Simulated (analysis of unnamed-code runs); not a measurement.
# Configuration-coordinate diagram: V_Al–O_N in AlN

A pair of an Al vacancy and O on an N site (V_Al–O_N) in AlN (P6₃mc), charge −1, in a supercell of 96 atoms. The excited state was held by fixing the occupations (ΔSCF, PBE). Points are runs on the straight line between the two relaxed structures, lines harmonic fits. The two panels have one scale, with a break between them.

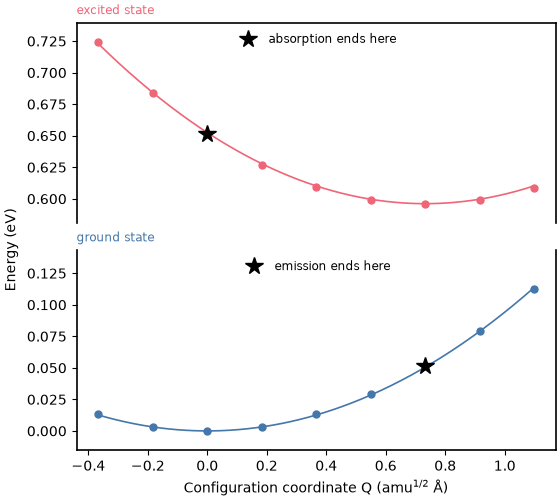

The two minima lie 0.73 amu¹ᐟ² Å apart, and the upper one is 0.60 eV higher. Absorption, straight up from the ground state's minimum, takes 0.65 eV and emission gives back 0.54 eV, so the Stokes shift is 0.11 eV. The zero-phonon line between the minima is at 0.60 eV. The curvatures amount to vibrations of 28 meV below and 30 meV above; with the relaxation energies of 0.05 and 0.06 eV this gives Huang–Rhys factors of 1.8 and 1.9. One effective coordinate stands for all vibrations here.

Unless a measurement is named, the values are calculated.

Measured cost of this study's runs, whether or not they are used above, all on 2 threads of Intel Xeon 6975P-C (Granite Rapids), shared host:

| run | level | formula | atoms | charge | k-mesh | cutoff | runs | wall time |
| --- | --- | --- | --- | --- | --- | --- | --- | --- |
| relaxation of atoms | PBE, spin-polarised | Al47N47O | 95 | -1 | 1×1×1 | 420 eV | 1 | 2.4 min |
| write-host-input (post-processing) | PBE | AlN | 4 | 0 | – | – | 2 | 0.18 to 0.23 s each |
| relaxation of atoms | PBE | AlN | 48 | 0 | 1×1×2 | 420 eV | 1 | 4.5 s |
| SCF and fields at the nuclei, from a saved state | PBE, spin-polarised | Al47N47O | 95 | -1 | 1×1×1 | 420 eV | 1 | 32 s |
| SCF, from a saved state | PBE | Al47N47O | 95 | 0 | 1×1×1 | 420 eV | 1 | 10 s |
| SCF | PBE | AlN | 48 | 0 | 1×1×2 | 420 eV | 1 | 2.9 s |
| SCF and bands | PBE | AlN | 4 | 0 | 10×10×6 | 420 eV | 1 | 1.4 s |
| place-levels (post-processing) | PBE | Al47N47O | 95 | 0 | – | – | 1 | 0.16 s |
| SCF, from a saved state | PBE, spin-polarised | Al47N47O | 95 | -1 | 1×1×1 | 420 eV | 20 | 4.2 to 33 s each |
| relaxation of atoms, from a saved state | PBE, spin-polarised | Al47N47O | 95 | -1 | 1×1×1 | 420 eV | 1 | 99 s |

Each time is that of one step. Some steps read the files of earlier runs, which need not all be listed here.
